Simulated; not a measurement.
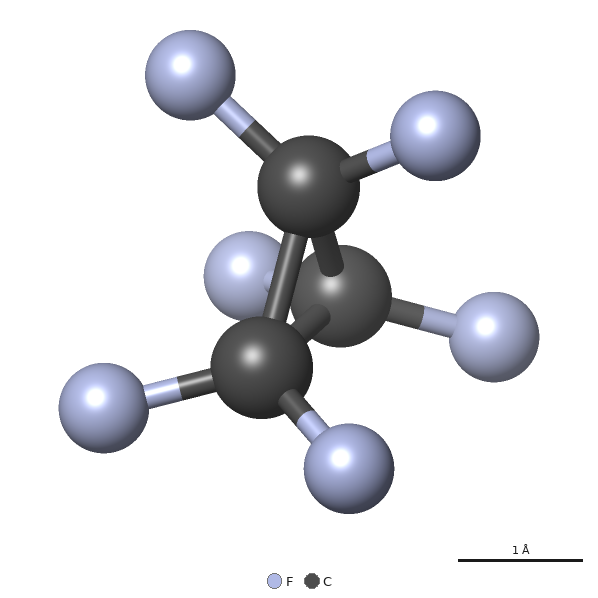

Starting geometry of the run.

Input file:

```yaml
crystal:
  periodic: [false, false, false]
  atoms:
    - {symbol: F, position_ang: [1.954790, -0.172252, 0.085125]}
    - {symbol: C, position_ang: [0.724677, -0.356156, -0.370232]}
    - {symbol: F, position_ang: [0.696158, -1.130091, -1.444734]}
    - {symbol: C, position_ang: [-0.275084, 0.783234, -0.261067]}
    - {symbol: F, position_ang: [-1.143851, 0.966972, -1.243834]}
    - {symbol: F, position_ang: [0.114795, 1.924712, 0.286088]}
    - {symbol: C, position_ang: [-0.420098, -0.442509, 0.625601]}
    - {symbol: F, position_ang: [-1.410722, -1.289011, 0.388002]}
    - {symbol: F, position_ang: [-0.152164, -0.331199, 1.917951]}
basis:
  gaussian: {orbitals: "6-31G*"}
hamiltonian: {xc: {name: r2SCAN}}
correlation: {method: rpa}
md: {timestep: 0.5 fs, n_steps: 50, ensemble: nve, temperature: 1000, initial_velocities: maxwell_boltzmann, seed: 990}
```

It was started with:

```sh
dft run in.yaml --threads 4 --pin off --events-out ev --progress --plain --max-ram 11315MiB
```

Output:

```
Error: forces are implemented only for Hartree–Fock and Kohn–Sham states of molecules, for MP2, coupled cluster and FCI on these and for active spaces without a correction or with SC-NEVPT2: ask for no forces
```

The input was rejected before any iteration.

The calculation behind this (9 atoms in its input) lasted 0.05 s of wall time on 4 threads of Intel Xeon Platinum 8375C. The host was shared, so the time is rough. The program was a development build.
